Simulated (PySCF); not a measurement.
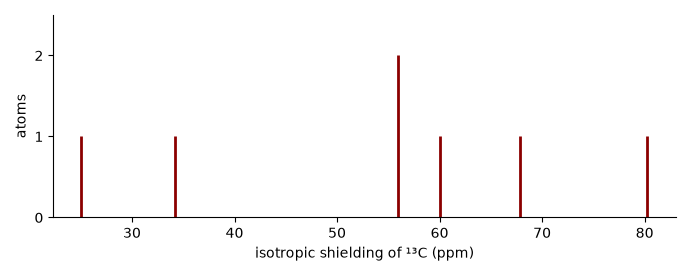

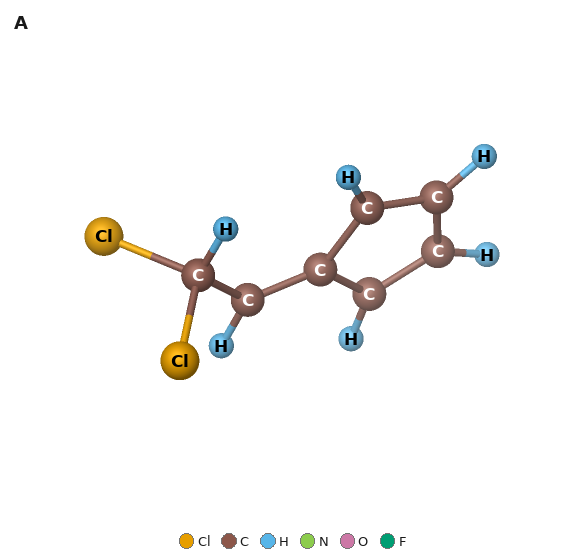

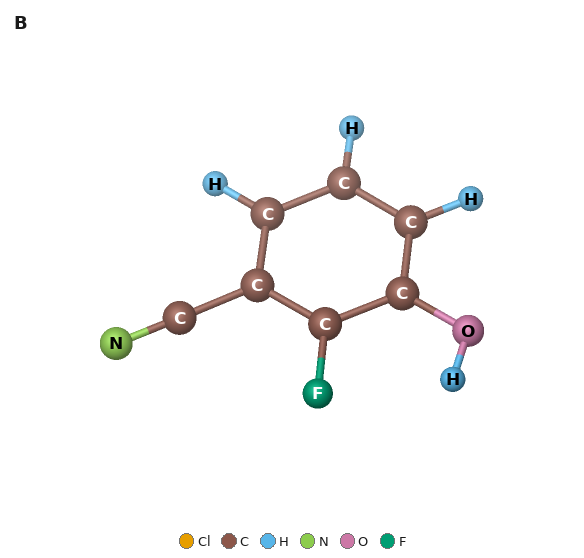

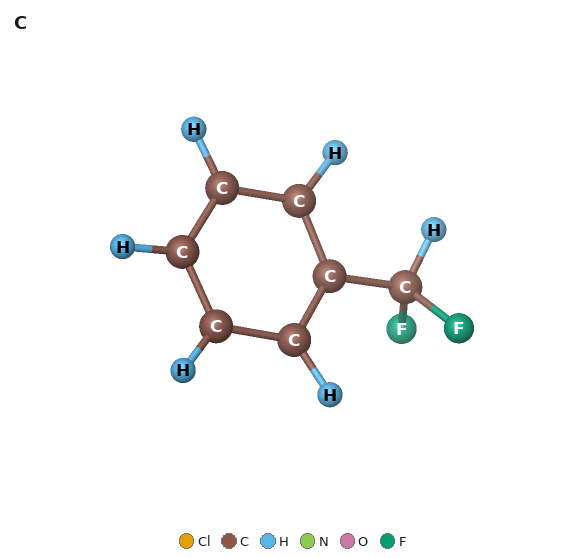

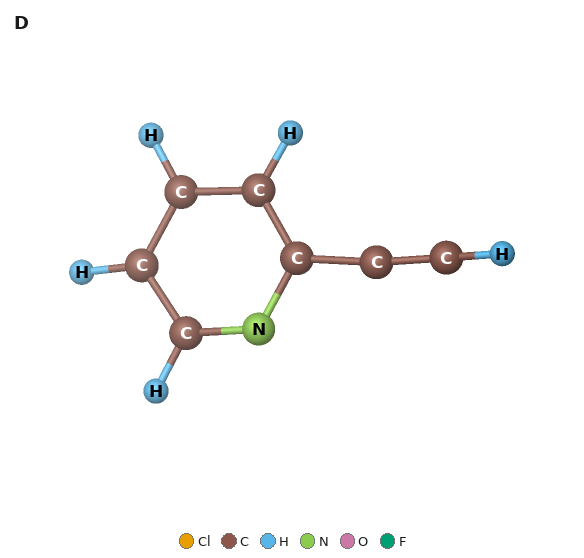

The sticks are computed shieldings of one of the molecules, for one fixed geometry (GFN2-xTB) with near-equal lines merged to their mean. Low shielding means a high chemical shift. Method: GIAO PBE0/pcSseg-1 NMR shielding, non-relativistic, gas phase (PySCF 2.14.0).

### Match the spectrum to a structure.

B, `N#Cc1cccc(O)c1F`. Its 7 C atoms give lines at 25.1, 34.2, 56.0 (2 atoms), 60.1, 67.9, 80.3 ppm.

Time and hardware: 4 timed runs behind this (PBE0/pcSseg-1 NMR shielding; inputs of 13 to 15 atoms) took 17 to 62 s of wall time each, on one thread of Arm Neoverse N1 or Intel Xeon Platinum 8488C. The hosts were shared, so the times are rough.
